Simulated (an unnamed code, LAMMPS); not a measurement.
# Amorphous film on crystalline C with 5 % Si on C sites, (100) (216 atoms): cheaper and dearer calculations compared, part 3 of 3

Aim: see how far forces and energy of amorphous film on crystalline C with 5 % Si on C sites, (100) (216 atoms) move when the settings change, and what each change costs. A setting counts as converged where the r.m.s. difference of forces stays under 1 % of the r.m.s. force.

unnamed code; Kohn-Sham DFT, PBE, PAW (set soft_2), plane waves.

The cell: 205 C and 11 Si. The network of bonds at the start is that of the classical potential that made the cell. Beside vacuum, support functions can miss their usual error bounds without a warning. The main run has no spin polarisation. Only the Γ point is sampled, in a cell whose shortest periodic width is 11 Å.

So far. Step 8 (Functional r2SCAN (500 eV)): Forces differ from the reference by 87 meV/Å r.m.s., 7.9 % of their size. It took 9.5 min and 16 cycles; the reference's time can't be set against it, since the two runs asked for unlike analyses. Step 9 (Isolated slab (cell lengthened by the program)): Forces differ from the reference by 6.2 meV/Å r.m.s., 0.56 % of their size; the energy by +0.25 meV/atom. It took 4.0 times the reference's time (shared host, so rough).

### Step 10. The ladder side by side

Each row is set against the plane-wave reference (Kohn-Sham DFT, PBE, PAW (set soft_2), plane waves; r.m.s. force component 1.10 eV/Å). Energies are set beside the reference only for runs with its functional, potentials and electron count. Times are for 4 threads of Arm Neoverse N1, shared host. The reference's time includes grids, which some other runs skip.

```csv
run,"Δ force, r.m.s. (meV/Å)",share of r.m.s. force (%),Δ energy (meV/atom),cycles,time,host memory (GiB)
reference,-,-,-,15,3.6 min,4.0
support functions medium,0.959,0.0869,-3.56,31,12 min,5.2
functional r2SCAN (500 eV),86.6,7.85,-,16,9.5 min,7.6
cutoff 200 eV,423,38.4,1523,16,1.7 min,1.7
rPW86 exchange with PBE correlation+rVV10,66.8,6.06,-,16,4.2 min,4.7
functional r2SCAN (500 eV),86.6,7.85,-,16,9.5 min,7.6
isolated slab (cell lengthened by the program),6.17,0.560,0.246,14,14 min,6.9
```

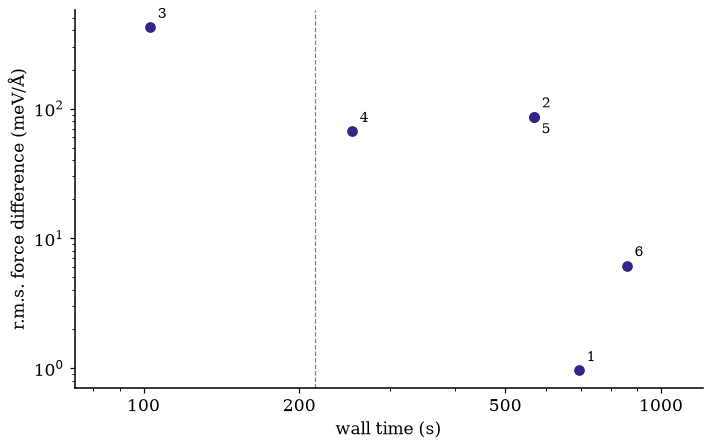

Force difference from the reference against wall time; the dashed line marks the reference's time. Points: 1 support functions medium; 2 functional r2SCAN (500 eV); 3 cutoff 200 eV; 4 rPW86 exchange with PBE correlation+rVV10; 5 functional r2SCAN (500 eV); 6 isolated slab (cell lengthened by the program).

### Step 11. The reference in detail

The comparisons rest on this run, so its electronic structure is set out here.

Length of the force by element:

```csv
element,coordination,atoms,mean length of the force (eV/Å),spread,least,most
C,all,205,1.68,0.948,0.232,4.27
Si,all,11,1.33,0.609,0.204,2.53
```

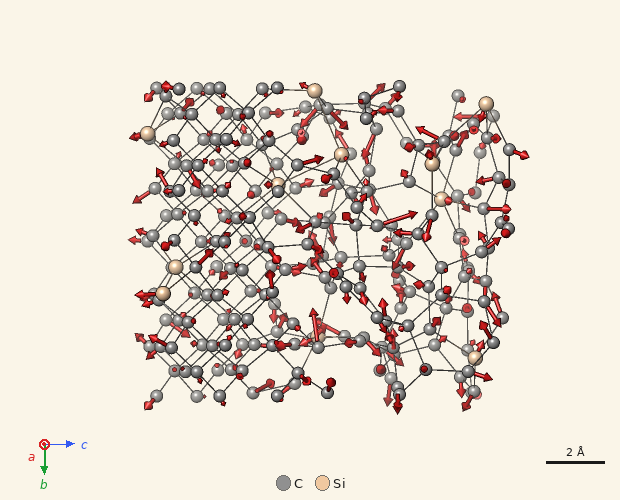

Forces as arrows; the longest in the cell is 4.27 eV/Å. Bonds to atoms that aren't drawn are left out. Some periodic images of atoms are drawn too.

Intrinsic-atomic-orbital charges by element:

```csv
element,coordination,atoms,mean charge (e),spread,least,most
C,all,205,-0.0477,0.109,-0.430,0.110
Si,all,11,0.890,0.163,0.631,1.12
```

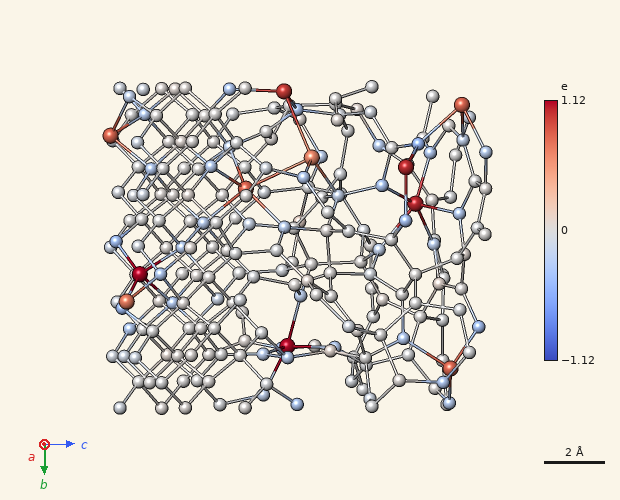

Atoms coloured by intrinsic-atomic-orbital charge. Bonds to atoms that aren't drawn are left out. Some periodic images of atoms are drawn too.

By region:

```csv
region,atoms,mean length of the force (eV/Å),net charge (e)
crystal,72,1.16,-0.35
amorphous,144,1.92,0.35
```

States in the cell by windows of 1 eV, zero at the Fermi level; the larger projections on atomic orbitals stand beside the total:

```csv
from (eV),to (eV),total,C p,crystal,C s
-18,-17,28.2,9.6,9.1,17.8
-17,-16,37.1,13.3,14.7,22.8
-16,-15,33.0,12.5,8.4,19.5
-15,-14,28.1,11.9,6.2,15.3
-14,-13,30.9,15.6,10.2,14.1
-13,-12,38.7,21.7,15.1,15.5
-12,-11,40.1,25.3,13.4,13.2
-11,-10,40.5,27.5,12.8,11.2
-10,-9,40.7,31.2,11.1,7.6
-9,-8,56.6,46.7,18.7,7.6
-8,-7,67.0,57.8,24.5,6.6
-7,-6,64.1,56.7,18.5,4.8
-6,-5,78.0,70.7,29.6,4.4
-5,-4,57.8,51.4,18.6,2.9
-4,-3,45.5,39.2,13.2,2.3
-3,-2,33.9,29.7,8.4,1.8
-2,-1,48.6,41.5,17.2,3.6
-1,0,50.3,42.9,19.8,4.1
0,1,48.1,40.1,15.5,4.4
1,2,33.7,29.6,6.2,2.1
2,3,35.5,30.3,9.0,2.4
3,4,22.6,17.7,4.0,1.6
4,5,25.7,14.8,6.3,4.0
```

Between -22 and -18 eV lie 43 more states.

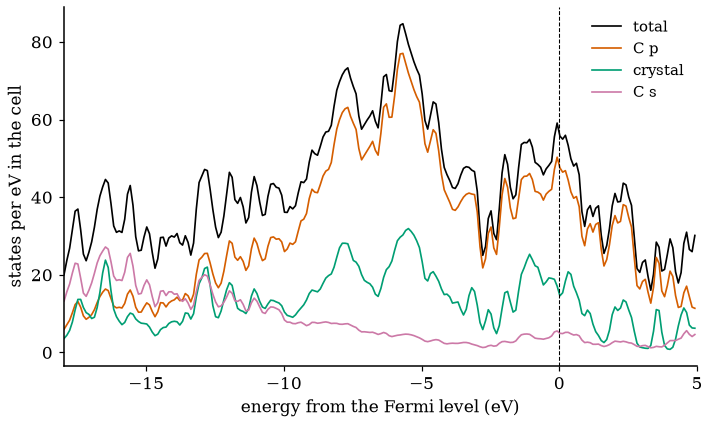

Total and projected density of states, with the broadening of the input.

The levels nearest the highest filled one (over half full), pooled over k-points and spins:

```csv
level less the highest filled one (eV),occupation
-0.150,2.00
-0.127,1.99
-0.0985,1.98
-0.0781,1.94
-0.0546,1.86
0,1.20
0.0216,0.779
0.0616,0.228
0.132,0.015
0.162,0.005
0.175,0.003
0.224,0
```

Planar average of the electrostatic potential energy along the normal, with the Fermi level as zero, after a running mean with a triangular window 4 Å wide at its base:

```csv
height (Å),potential energy (eV)
0.0,3.19
0.9,-2.05
1.9,-8.59
2.7,-11.28
3.6,-11.68
4.6,-10.91
5.5,-9.72
6.5,-8.85
7.3,-8.87
8.2,-8.87
9.2,-8.68
10.1,-8.24
10.9,-7.77
11.9,-7.81
12.8,-6.42
13.6,-2.14
14.7,3.11
15.5,5.09
16.4,5.52
17.4,5.68
18.2,5.80
19.2,5.94
20.1,6.06
21.0,6.15
22.0,5.89
22.8,3.82
```

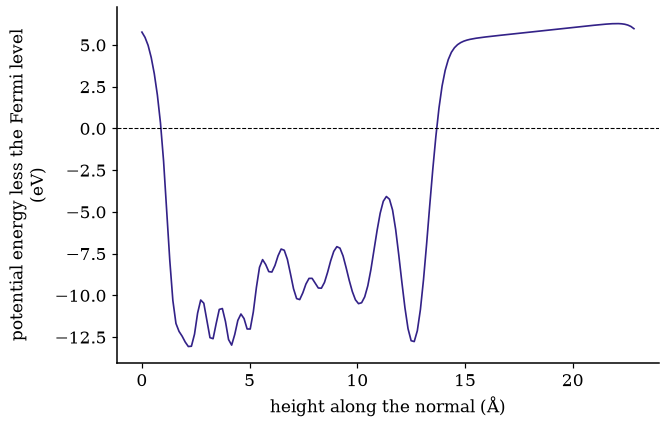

Planar average of the electrostatic potential energy; the dashed line is the Fermi level.

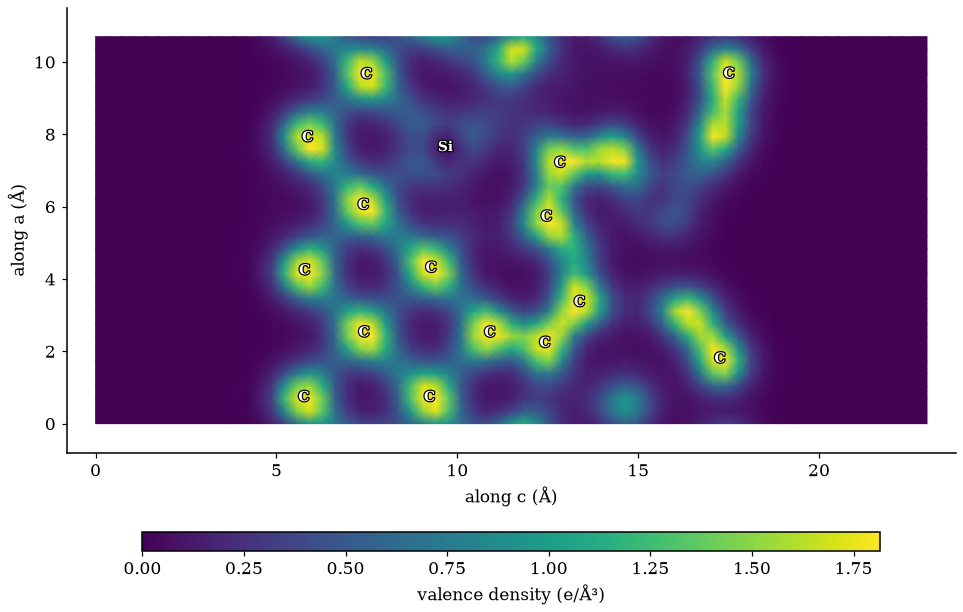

Valence density in the ca plane at fractional y = 0.327, with atoms of C and Si within 0.2 Å of it. It is the smooth field of the valence electrons, not physical close to the nuclei. The map starts off the cell's origin, so that atoms lie inside it.

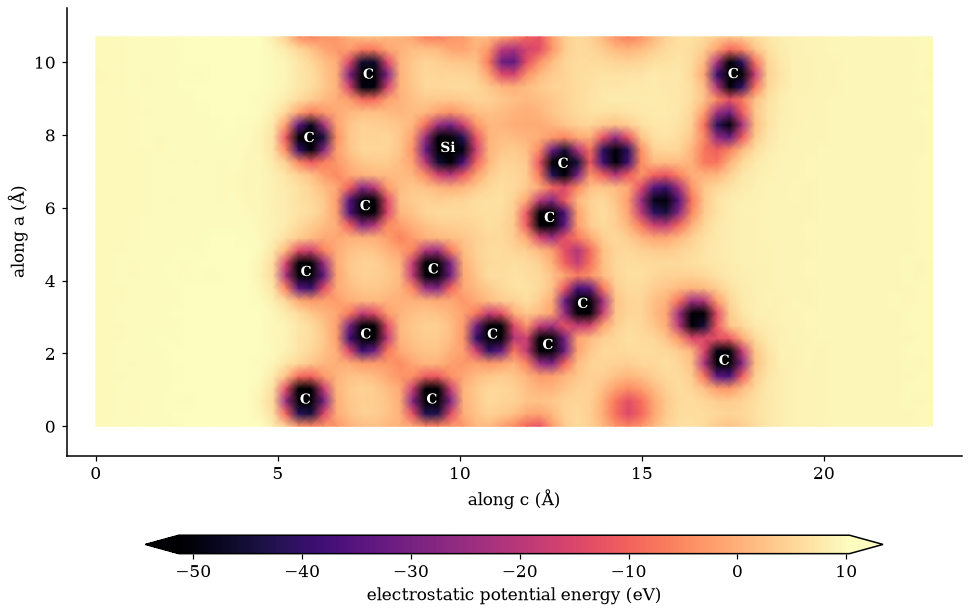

Electrostatic potential energy in the ca plane at fractional y = 0.327, with atoms of C and Si within 0.2 Å of it. With pseudopotentials it is smooth inside the atoms' cores, unlike the true potential. The map starts off the cell's origin, so that atoms lie inside it.

Mean intrinsic-atomic-orbital charges: C -0.05, Si +0.89 e. By these charges the region 'amorphous' has given 0.35 e to 'crystal'; where the regions aren't neutral units, this includes their ionic charge. Within 0.4 eV of the Fermi level the largest share is C p (86 % of the projected weight). The potential slopes across the vacuum by 0.14 eV/Å: the slab bears a dipole, and with periodic images along the normal there is no flat vacuum level to read.

### Step 12. Local order

Bonds and neighbours are counted at the geometry of the runs.

Normalised to the volume that the atoms fill. g(r), total and by pair (bins of 0.2 Å):

```csv
r (Å),total,C-C,C-Si,Si-Si
1.30,0.02,0.02,0.00,0.00
1.50,3.95,4.39,0.00,0.00
1.70,0.10,0.08,0.30,0.00
1.90,0.29,0.00,2.96,0.00
2.10,0.07,0.06,0.14,0.00
2.30,0.36,0.40,0.00,0.00
2.50,2.84,3.12,0.23,5.40
2.70,0.93,0.89,1.36,0.00
2.90,1.80,1.75,2.37,0.00
3.10,0.83,0.80,1.08,0.00
3.30,0.60,0.56,0.95,0.99
3.50,0.84,0.86,0.65,0.89
3.70,0.88,0.90,0.65,0.00
3.90,1.07,1.10,0.88,0.00
4.10,0.66,0.60,1.19,1.36
4.30,1.19,1.26,0.59,0.00
4.50,0.98,0.99,0.93,0.53
4.70,0.94,0.93,0.99,1.51
4.90,0.80,0.80,0.76,0.90
5.10,0.98,0.98,0.99,0.00
5.30,1.02,1.03,0.91,0.79
5.50,0.87,0.86,0.98,1.10
5.70,1.07,1.08,0.93,0.34
5.90,0.70,0.69,0.81,1.27
6.10,0.66,0.64,0.79,1.77
6.30,0.84,0.87,0.57,0.84
6.50,0.86,0.85,0.90,0.80
6.70,1.05,1.08,0.85,0.25
```

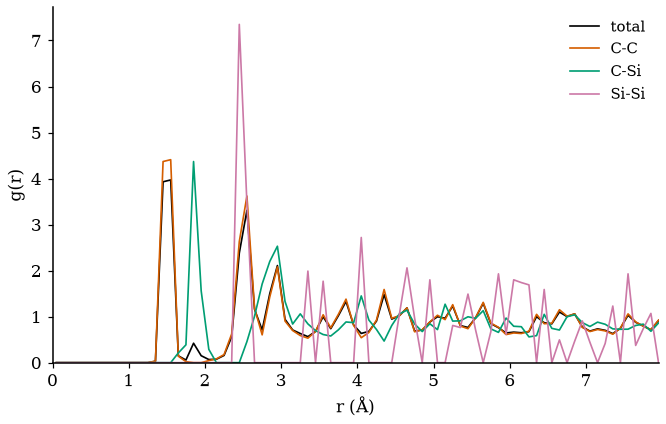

Pair distribution functions.

Local excerpt of 17 atoms (numbers count through the whole input) about C29, picked at random; x, y, z are measured from there.

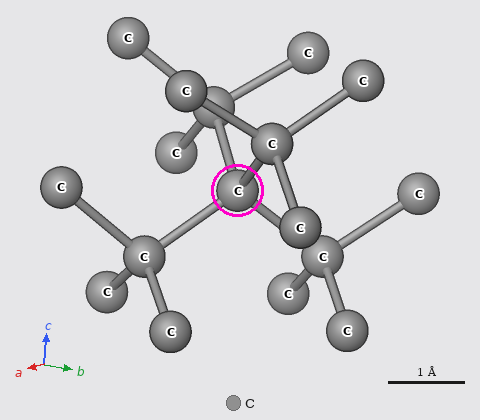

The atoms of the table, within 2.6 Å (arrows a, b, c point along x, y, z); some may hide others; the central atom is ringed.

```csv
atom,x,y,z,distance (Å),intrinsic-atomic-orbital charge (e),Fx,Fy,Fz (eV/Å)
C29,0.00,0.00,0.00,0.00,0.06,-0.58,-0.12,-0.72
C44,-0.89,-0.89,0.85,1.51,0.01,0.11,-0.65,0.41
C48,0.86,-0.86,-0.92,1.52,0.01,0.61,-0.49,0.36
C26,-0.89,0.90,-0.86,1.53,0.00,-0.40,-0.06,0.04
C30,0.90,0.86,0.91,1.54,0.01,-0.75,-0.20,0.51
C31,-0.03,1.78,-1.59,2.39,-0.06,1.37,1.20,-1.22
C25,-1.75,0.05,-1.63,2.40,-0.05,-1.05,-1.09,-1.13
C121,-1.78,-0.01,1.61,2.40,0.02,0.75,1.14,-0.61
C49,1.74,0.05,-1.66,2.41,-0.08,-0.37,1.04,-1.13
C155,1.83,-0.02,1.60,2.43,0.00,0.51,0.36,2.91
C127,-0.01,1.67,1.78,2.44,-0.02,-3.03,-1.14,2.47
C47,-0.02,-1.76,-1.69,2.44,-0.06,-0.90,0.45,-0.99
C67,1.74,-1.74,-0.02,2.46,-0.26,-0.91,0.15,0.90
C51,1.76,1.80,0.06,2.51,0.05,-0.11,0.32,-0.47
C27,-1.79,1.79,0.02,2.53,0.04,0.09,0.00,0.33
C107,-0.14,-1.87,1.72,2.54,-0.12,0.26,-0.03,0.52
C43,-1.81,-1.80,-0.06,2.55,0.04,-0.41,0.11,-0.18
```

### Step 13. Results

| Quantity | Value |
| --- | --- |
| free energy per atom | -269.5642 eV/atom |
| r.m.s. force component | 1.103 eV/Å |
| wall time of the 7 DFT runs | 54 min |

**Reading.** Tightening the reference moves its forces by 0.56 % with cutting off the images along the normal, within the tolerance. No finished run tests a higher cutoff or a denser k-mesh on its own, so convergence there is open, and in a cell without a clear gap sampling can be the largest error. Of the other numerical variants, support functions medium (0.087 %) stays within 1 % of the reference; cutoff 200 eV (38 %) lies over 1 %. Among the changes of functional, dispersion, potentials or spin set against this reference, functional r2SCAN (500 eV) moves the forces most, by 87 meV/Å r.m.s. (7.9 %). At 216 atoms the run with support functions medium takes roughly 3.2 times the time of plane waves (whose run also made extra analyses, so the like-for-like ratio is larger), in 31 SCF cycles against 15. Differences between support functions and plane waves include what basis error the plane-wave run still has.

In the run with isolated slab (cell lengthened by the program): the potential stands 5.21 eV above the Fermi level over the upper face and 6.50 eV under the lower one: the slab bears a dipole, and each value reads the work function of its face. In the reference run: 5 levels are partly filled, by over 2 % (at Γ alone): at this level the cell shows no clear gap. Levels of broken or missing bonds inside a gap of the host would look the same.

Caveats: The geometry was minimised with a classical potential after classical dynamics and isn't relaxed at this level: its force components are 1.1 eV/Å r.m.s. The slab bears a dipole and has periodic images along its normal, so a spurious field crosses the vacuum.

[Logs are printed without paths, hosts, clocks, repeated set-up lines and the standing remarks that a program may print on its own settings, such as how far it seeks lower states.]

[Hosts, paths, dates, database ids (printed as entryN), source tags and the programs' standing remarks are cut or masked in the printed files.]
